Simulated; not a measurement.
ZrN: single-point calculation

- system: ZrN (slab, 6 atoms in the cell)
- method: DFT, LDA, plane waves, PAW

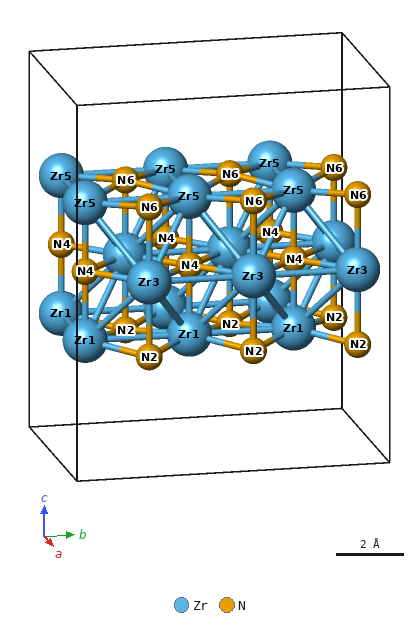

**Figure 1.** The input geometry (ball-and-stick view of the 2 × 3 repeat of the cell, with the vacuum cut short, seen slightly off an axis; atoms are numbered from 1 in the order of the input).

**Input**
```yaml
crystal:
  lattice:
    - [3.1992014477, 0.0, 0.0]
    - [0.0, 3.1992014477, 0.0]
    - [0.0, 0.0, 20.5244]
  atoms:
    - { symbol: Zr, position: [0.25, 0.25, 0.3960318839] }
    - { symbol: "N", position: [0.75, 0.75, 0.3868727988] }
    - { symbol: Zr, position: [0.75, 0.75, 0.4999998898] }
    - { symbol: "N", position: [0.25, 0.25, 0.500000083] }
    - { symbol: Zr, position: [0.25, 0.25, 0.6039683371] }
    - { symbol: "N", position: [0.75, 0.75, 0.6131270075] }
  periodic: [true, true, false]
kpoints:
  mp_grid: { grid: [11, 11, 1] }
scf:
  occupations: { method: fermi_dirac, width: 0.3 }
  n_extra_bands: 0
  max_iter: 75
hamiltonian:
  xc: lda
  pseudopotentials: { kind: paw }
output:
  forces: true
  stress: true
  eigenvalues: true
```

Machine: 2 threads of Arm Neoverse V2, 24 GiB of memory available, shared host.

Command:
```bash
dft run input.yaml --threads 2 --pin off --max-ram 4096MiB --backend cpu --events-out ev --progress --plain --runs-dir out
```

**The program's output**
```
Error: inconsistent input (scf.n_extra_bands, scf.occupations.method): n_bands = 26 leaves no empty band above the 26 bands per channel that the deck's 51 electrons occupy, and the occupations search for the Fermi level (a smearing at a finite width, or tetrahedra): a level found among occupied bands alone can fill a metal as an insulator; raise scf.n_extra_bands until at least 27 bands are solved (omitted, it auto-derives to 38) (see scf.n_extra_bands in the input reference)
crystal.periodic: the vector that does not repeat, 0.000° off the slab's normal and 20.524 Å along it as the deck builds it, stands along the normal, 33.087 Å long
```

**What the run reported**

```tsv
quantity	value
outcome	refused by the program
```

This input holds a deliberate fault: too few bands (`scf.n_extra_bands` and `scf.occupations`). Smearing needs empty bands above the Fermi level. The program refused the input: “inconsistent input (scf.n_extra_bands, scf.occupations.method): n_bands = 26 leaves no empty band above the 26 bands per channel that the deck's 51 electrons occupy, and the occupations search for the Fermi level (a smearing at a finite width, or tetrahedra): a level found among occupied bands alone can fill a metal as an insulator …”

Timing: the run behind this (6 atoms in its input) lasted 0.1 s of wall time on 2 threads of Arm Neoverse V2. The machine was shared, and the program was a development build.
